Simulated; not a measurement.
**Li+ + NaF (NaLiF+): an exchange reaction of three atoms**

A grid of calculations on Li+ + NaF (the system Li + FNa), charge +1, to see where the energy is lowest and how it rises around there.

Method: RKS B3LYP-D4/def2-TZVPD; program: unnamed code.

## (1) The part Li+ alone

The input, input.yaml:

```yaml
crystal:
  periodic: [false, false, false]
  atoms:
    - { symbol: Li, position_ang: [0.0, 0.0, 0.0] }
total_charge: 1
basis:
  gaussian: { orbitals: def2-TZVPD }
hamiltonian:
  xc: { name: B3LYP }
```

Started as:

```
$ dft run input.yaml --threads 1 --pin off --max-ram 2560MiB --backend cpu --events-out ev --progress --plain --runs-dir out
```

Standard output:

```text
Warning: RAYON_NUM_THREADS=1 ignored (pool sized by the plan → 1); use --threads N
Engine: dft, x86_64-unknown-linux-gnu
Functional definition: B3LYP
  parameter a0 = 0.2
  parameter ax = 0.72
  parameter ac = 0.81
  exchange = (1 - a0 - ax)*slater_x + ax*b88_x + a0*exact_x
  correlation = (1 - ac)*vwn_rpa_c + ac*lyp_c
132 factors; their error is unknown
mean field evaluation 1: about -198.2633 eV, gradient 3.2e-1 eV
mean field evaluation 2: about -198.2633 eV, gradient 4.0e-2 eV
mean field evaluation 4: about -198.2633 eV, gradient 1.9e-3 eV
mean field evaluation 8: about -198.2633 eV, gradient 1.5e-5 eV
mean field -198.26329419 eV, -7.2860416740 hartree, gradient 1.5e-5 eV, S^2 0.000000; 0 other end points of the search recorded, 0 dependent functions left out
reference -198.26333980 eV, -7.2860433500 hartree; 1, 1 occupied and 16, 16 virtual orbitals, 132 factors
Total energy: -198.26333980 eV, -7.2860433500 hartree
```

It took 0.19 s on 1 thread of Intel Xeon Platinum 8259CL at 2.50GHz (Skylake/Cascade Lake), shared host; peak memory 0.081 GiB.

## (2) Reference: NaF by itself

The input, input.yaml:

```yaml
crystal:
  periodic: [false, false, false]
  atoms:
    - { symbol: Na, position_ang: [0.0, 0.0, 0.0] }
    - { symbol: F, position_ang: [2.26, 0.0, 0.0] }
basis:
  gaussian: { orbitals: def2-TZVPD }
hamiltonian:
  xc: { name: B3LYP }
  dispersion: d4
output:
  forces: true
relax:
  f_tol: 0.003
  max_steps: 120
```

Started as:

```
$ dft run input.yaml --threads 1 --pin off --max-ram 2560MiB --backend cpu --events-out ev --progress --plain --runs-dir out
```

Standard output, cut to the lines that bear on the results:

```text
Warning: RAYON_NUM_THREADS=1 ignored (pool sized by the plan → 1); use --threads N
[...]
Functional definition: B3LYP
[...]
515 factors; their error is unknown
[...]
mean field -7135.53476084 eV, -262.2260658217 hartree, gradient 2.2e-5 eV, S^2 0.000000; 0 other end points of the search recorded, 0 dependent functions left out
[...]
reference -7135.53496617 eV, -262.2260733673 hartree; 10, 10 occupied and 65, 65 virtual orbitals, 515 factors
relax step   1: F+E_penalty+E_count = -7135.55062612 eV  Δ(F+E_penalty+E_count) = +0.000e0 eV  max|allowed force component| = 1.672e0 eV/Å  Δτ_max = 0.0000 Å  (30 SCF iters, accepted)
[...]
relax step   4: F+E_penalty+E_count = -7135.89831909 eV  Δ(F+E_penalty+E_count) = -6.393e-3 eV  max|allowed force component| = 4.389e-3 eV/Å  Δτ_max = 0.0166 Å  (31 SCF iters, accepted)
[...]
relax step   5: F+E_penalty+E_count = -7135.89831999 eV  Δ(F+E_penalty+E_count) = -9.008e-7 eV  max|allowed force component| = 8.074e-5 eV/Å  Δτ_max = 0.0002 Å  (22 SCF iters, accepted)
515 factors; their error is unknown
mean field -7135.88287074 eV, -262.2388586246 hartree, gradient 1.5e-5 eV, S^2 0.000000; 1 other end points of the search recorded, 0 dependent functions left out
[...]
reference -7135.88305726 eV, -262.2388654790 hartree; 10, 10 occupied and 65, 65 virtual orbitals, 515 factors
Total energy: -7135.89850651 eV, -262.2394332284 hartree
Atom 0 at     0.162231    -0.000000     0.000000 Å, force    -0.000081    -0.000000     0.000000 eV/Å
Atom 1 at     2.097769     0.000000    -0.000000 Å, force     0.000081    -0.000000    -0.000000 eV/Å
Dipole moment:    -1.669005     0.000000    -0.000000 e Å
```

Wall time 8.3 s (1 thread of Intel Xeon Platinum 8259CL at 2.50GHz (Skylake/Cascade Lake), shared host); peak memory 0.14 GiB.

Step by step:

```tsv
step	energy from step 1 (eV)	largest force component (eV/Å)
1	0.0000	1.6721
2	-0.3191	0.6898
3	-0.3413	0.3901
4	-0.3477	0.0044
5	-0.3477	0.0001
```

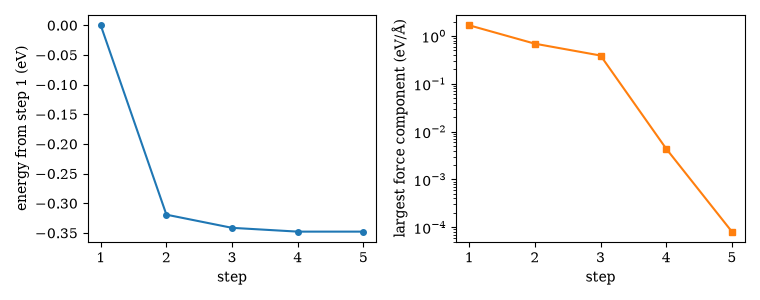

Energy and largest force along the relaxation.

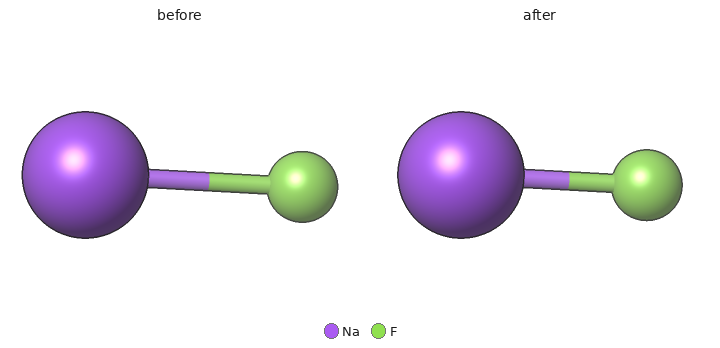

Before and after, at one scale.

The bond:

```tsv
bond	before (Å)	after (Å)	change (Å)
Na1–F2	2.260	1.936	-0.324
```

## (3) Setting up the map

First coordinate, distance Li1–Na2: 11 values from 2.352 to 4.352 Å. Second coordinate, distance Na2–F3: 11 values from 1.808 to 3.808 Å.

Nothing else is relaxed (the angle Li1–Na2–F3 is fixed at 180 degrees). Energies count from Li with charge +1 far from the relaxed NaF (each part in its own basis).

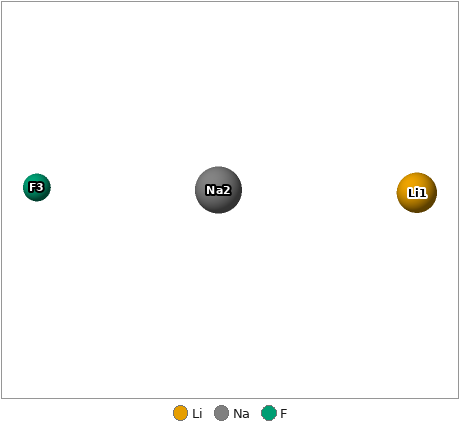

The geometry at distance Li1–Na2 = 3.610 Å, distance Na2–F3 = 3.304 Å.

Of the runs on the grid, 3 are shown in the steps below; the others differ only in the two coordinates.

## (4) Point distance Li1–Na2 = 3.610 Å, distance Na2–F3 = 3.304 Å

The input, input.yaml:

```yaml
crystal:
  periodic: [false, false, false]
  atoms:
    - { symbol: Li, position_ang: [-3.61, 0.0, 0.0] }
    - { symbol: Na, position_ang: [0.0, 0.0, 0.0] }
    - { symbol: F, position_ang: [3.304, 0.0, 0.0] }
total_charge: 1
basis:
  gaussian: { orbitals: def2-TZVPD }
hamiltonian:
  xc: { name: B3LYP }
  dispersion: d4
output:
  forces: true
```

Started as:

```
$ dft run input.yaml --threads 1 --pin off --max-ram 2560MiB --backend cpu --events-out ev --progress --plain --runs-dir out
```

Standard output, cut to the lines that bear on the results:

```text
Warning: RAYON_NUM_THREADS=1 ignored (pool sized by the plan → 1); use --threads N
[...]
Functional definition: B3LYP
[...]
680 factors; their error is unknown
[...]
mean field -7330.92097890 eV, -269.4063768977 hartree, gradient 7.0e-7 eV, S^2 0.000000; 1 other end points of the search recorded, 0 dependent functions left out
[...]
reference -7330.92130379 eV, -269.4063888373 hartree; 11, 11 occupied and 81, 81 virtual orbitals, 680 factors
Total energy: -7331.10746280 eV, -269.4132300547 hartree
Atom 0 at    -3.610000     0.000000     0.000000 Å, force    -1.093436    -0.000000    -0.000000 eV/Å
Atom 1 at     0.000000     0.000000     0.000000 Å, force     2.197315     0.000000     0.000000 eV/Å
Atom 2 at     3.304000     0.000000     0.000000 Å, force    -1.103878    -0.000000    -0.000000 eV/Å
Dipole moment:    -5.663075     0.000000    -0.000000 e Å
```

Wall time 4.9 s (1 thread of Intel Xeon Platinum 8259CL at 2.50GHz (Skylake/Cascade Lake), shared host); peak memory 0.17 GiB.

On the map this point reads 70 kcal/mol.

## (5) Point distance Li1–Na2 = 4.352 Å, distance Na2–F3 = 1.908 Å

The input, input.yaml:

```yaml
crystal:
  periodic: [false, false, false]
  atoms:
    - { symbol: Li, position_ang: [-4.352, 0.0, 0.0] }
    - { symbol: Na, position_ang: [0.0, 0.0, 0.0] }
    - { symbol: F, position_ang: [1.908, 0.0, 0.0] }
total_charge: 1
basis:
  gaussian: { orbitals: def2-TZVPD }
hamiltonian:
  xc: { name: B3LYP }
  dispersion: d4
output:
  forces: true
```

Started as:

```
$ dft run input.yaml --threads 1 --pin off --max-ram 2560MiB --backend cpu --events-out ev --progress --plain --runs-dir out
```

Standard output, cut to the lines that bear on the results:

```text
Warning: RAYON_NUM_THREADS=1 ignored (pool sized by the plan → 1); use --threads N
[...]
Functional definition: B3LYP
[...]
680 factors; their error is unknown
[...]
mean field -7333.28472616 eV, -269.4932430075 hartree, gradient 9.7e-6 eV, S^2 0.000000; 1 other end points of the search recorded, 0 dependent functions left out
[...]
reference -7333.28498652 eV, -269.4932525755 hartree; 11, 11 occupied and 81, 81 virtual orbitals, 680 factors
Total energy: -7333.35458759 eV, -269.4958103675 hartree
Atom 0 at    -4.352000     0.000000     0.000000 Å, force    -0.275203     0.000000    -0.000000 eV/Å
Atom 1 at     0.000000     0.000000     0.000000 Å, force     0.261673     0.000000    -0.000000 eV/Å
Atom 2 at     1.908000     0.000000     0.000000 Å, force     0.013530    -0.000000     0.000000 eV/Å
Dipole moment:    -5.991863    -0.000000     0.000000 e Å
```

It took 2.6 s on 1 thread of Intel Xeon Platinum 8259CL at 2.50GHz (Skylake/Cascade Lake), shared host; peak memory 0.15 GiB.

On the map this point reads 19 kcal/mol.

## (6) Grid point distance Li1–Na2 = 2.452 Å, distance Na2–F3 = 2.620 Å

The input, input.yaml:

```yaml
crystal:
  periodic: [false, false, false]
  atoms:
    - { symbol: Li, position_ang: [-2.452, 0.0, 0.0] }
    - { symbol: Na, position_ang: [0.0, 0.0, 0.0] }
    - { symbol: F, position_ang: [2.62, 0.0, 0.0] }
total_charge: 1
basis:
  gaussian: { orbitals: def2-TZVPD }
hamiltonian:
  xc: { name: B3LYP }
  dispersion: d4
output:
  forces: true
```

Started as:

```
$ dft run input.yaml --threads 1 --pin off --max-ram 2560MiB --backend cpu --events-out ev --progress --plain --runs-dir out
```

Standard output, cut to the lines that bear on the results:

```text
Warning: RAYON_NUM_THREADS=1 ignored (pool sized by the plan → 1); use --threads N
[...]
Functional definition: B3LYP
[...]
680 factors; their error is unknown
[...]
mean field -7330.93447026 eV, -269.4068726960 hartree, gradient 5.0e-6 eV, S^2 0.000000; 1 other end points of the search recorded, 0 dependent functions left out
[...]
reference -7330.93476766 eV, -269.4068836256 hartree; 11, 11 occupied and 81, 81 virtual orbitals, 680 factors
Total energy: -7330.95774141 eV, -269.4077278950 hartree
Atom 0 at    -2.452000     0.000000     0.000000 Å, force    -1.513865     0.000000    -0.000000 eV/Å
Atom 1 at     0.000000     0.000000     0.000000 Å, force     3.319323    -0.000000     0.000000 eV/Å
Atom 2 at     2.620000     0.000000     0.000000 Å, force    -1.805458     0.000000    -0.000000 eV/Å
Dipole moment:    -4.348581     0.000000    -0.000000 e Å
```

Wall time 4.5 s (1 thread of Intel Xeon Platinum 8259CL at 2.50GHz (Skylake/Cascade Lake), shared host); peak memory 0.18 GiB.

Energy on the map's scale: 74 kcal/mol.

## (7) Energy over the grid

121 points were computed. Energies in kcal/mol, from Li with charge +1 far from the relaxed NaF (each part in its own basis):

```
distance Na2–F3 (Å) ↓, distance Li1–Na2 (Å) →  2.352  2.452  2.599  2.770  2.960  3.164  3.382  3.610  3.848  4.096  4.352
                                        3.808    111    107    102     98     94     90     87     81     78     77     76
                                        3.552    106    102     97     93     89     85     82     76     73     72     71
                                        3.304    101     97     92     87     83     80     76     70     67     66     65
                                        3.066     94     90     85     81     76     73     70     64     60     59     58
                                        2.838     86     82     78     73     69     65     62     58     53     51     50
                                        2.620     78     74     69     65     61     57     54     51     47     44     43
                                        2.416     69     65     60     56     52     49     45     42     39     37     35
                                        2.226     60     56     52     48     44     40     37     34     31     29     27
                                        2.055     53     50     46     41     38     34     31     28     25     23     21
                                        1.908     50     47     43     39     35     32     29     25     23     20     19
                                        1.808     51     48     44     40     36     33     30     27     24     22     20
```

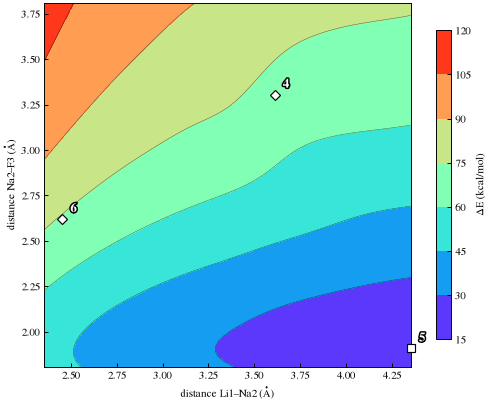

The map; numbers mark the steps of this session that print a point's run. In the figure: filled contours. Between grid points the surface is interpolated.

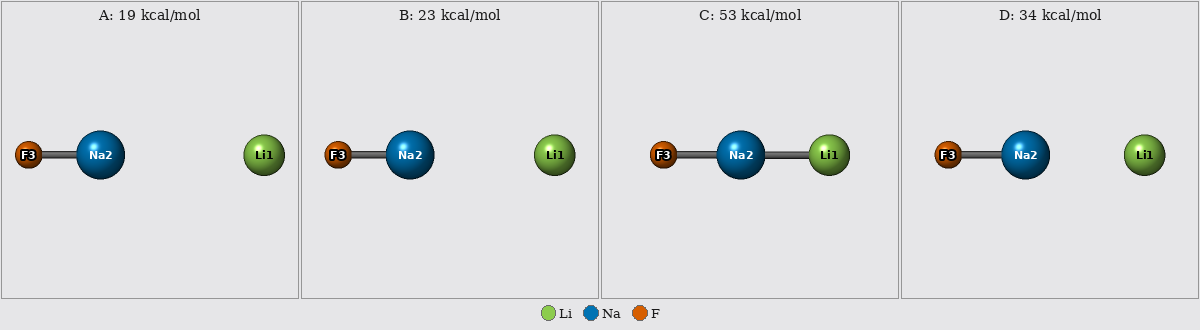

Structures on the grid, at one scale: A at distance Li1–Na2 = 4.352 Å, distance Na2–F3 = 1.908 Å; B at distance Li1–Na2 = 3.848 Å, distance Na2–F3 = 1.908 Å; C at distance Li1–Na2 = 2.352 Å, distance Na2–F3 = 2.055 Å; D at distance Li1–Na2 = 3.164 Å, distance Na2–F3 = 2.055 Å.

On the same grid, largest force on an atom (eV/Å):

```csv
"distance Na2–F3 (Å) ↓, distance Li1–Na2 (Å) →",2.352,2.452,2.599,2.770,2.960,3.164,3.382,3.610,3.848,4.096,4.352
3.808,2.63,2.37,2.06,1.78,1.55,1.39,1.48,1.81,1.07,0.97,0.94
3.552,2.78,2.53,2.22,1.94,1.72,1.56,1.65,2.00,1.25,1.15,1.12
3.304,2.96,2.71,2.41,2.14,1.92,1.76,1.85,2.20,1.46,1.36,1.33
3.066,3.16,2.91,2.62,2.35,2.14,1.98,2.01,2.35,1.68,1.58,1.55
2.838,3.36,3.13,2.84,2.58,2.37,2.21,2.18,2.26,1.82,1.73,1.71
2.620,3.55,3.32,3.04,2.79,2.58,2.43,2.39,2.34,2.03,1.74,1.69
2.416,3.65,3.42,3.15,2.90,2.70,2.56,2.51,2.46,2.30,2.14,2.05
2.226,3.52,3.30,3.03,2.80,2.60,2.45,2.41,2.35,2.22,2.12,2.04
2.055,2.97,2.75,2.49,2.26,2.06,1.92,1.87,1.80,1.66,1.57,1.49
1.908,1.79,1.58,1.32,1.09,0.89,0.74,0.68,0.60,0.45,0.35,0.28
1.808,1.46,1.29,1.24,1.29,1.34,1.39,1.42,1.46,1.49,1.52,1.54
```

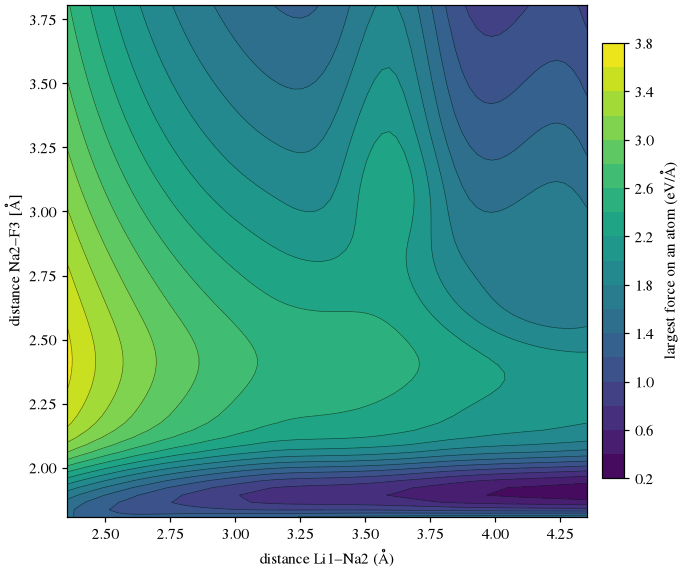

The largest force on an atom over the grid. Drawn: filled contours. Between grid points the surface is interpolated.

## (8) Summary of results

```
                       quantity                                                                                                                                                     value
                   lowest point                                                                                        distance Li1–Na2 = 4.352 Å, distance Na2–F3 = 1.908 Å, 19 kcal/mol
         highest computed point                                                                       distance Li1–Na2 = 2.352 Å, distance Na2–F3 = 3.808 Å, 93 kcal/mol above the lowest
largest force on an atom (eV/Å)  0.28 at distance Li1–Na2 = 4.352 Å, distance Na2–F3 = 1.908 Å to 3.65 at distance Li1–Na2 = 2.352 Å, distance Na2–F3 = 2.416 Å; 0.28 at the lowest point
        time for the whole task                                                                                                                           11 min on 1 thread, shared host
```

What this shows: The lowest computed point is at distance Li1–Na2 = 4.352 Å, distance Na2–F3 = 1.908 Å, 19 kcal/mol from Li with charge +1 far from the relaxed NaF (each part in its own basis). It lies at the edge of the scanned range, so the true minimum may lie outside. The highest computed point, distance Li1–Na2 = 2.352 Å, distance Na2–F3 = 3.808 Å, lies 93 kcal/mol above the lowest. The reference is spin-restricted, so regions with a bond pulled apart lie too high.
